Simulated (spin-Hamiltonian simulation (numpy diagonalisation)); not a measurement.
# Tl²⁺: spin levels against field

Levels of a spin Hamiltonian for Tl²⁺ (an ion with a single 6s electron) with the field along y. Spin S = 1/2; g = 1.9943; A(²⁰⁵Tl) = 102300, 102100 and 102100 MHz along x, y and z.

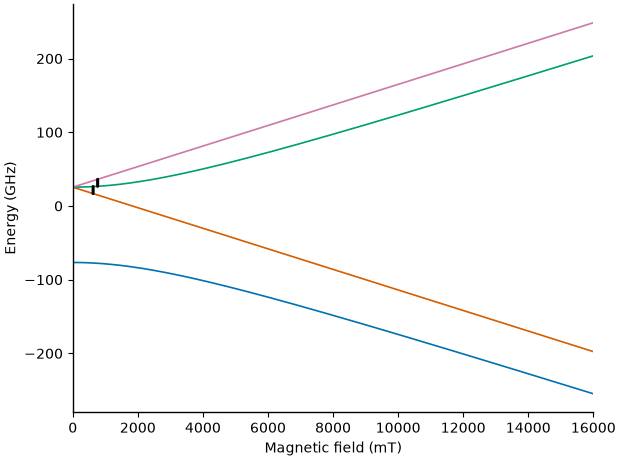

The diagram has 4 levels: 2S + 1 = 2 for the electron spin times 2I + 1 = 2 for the ²⁰⁵Tl nucleus. At zero field they fall into three groups between 0 and 102000 MHz above the lowest. The splitting comes from the hyperfine coupling alone. Short strokes mark the allowed transitions at 9.5 GHz: 624.7 mT and 764.0 mT. Towards strong fields the slopes approach ±g μ_B/2h = ±14.0 GHz/T.

Values given without a source come from calculations.
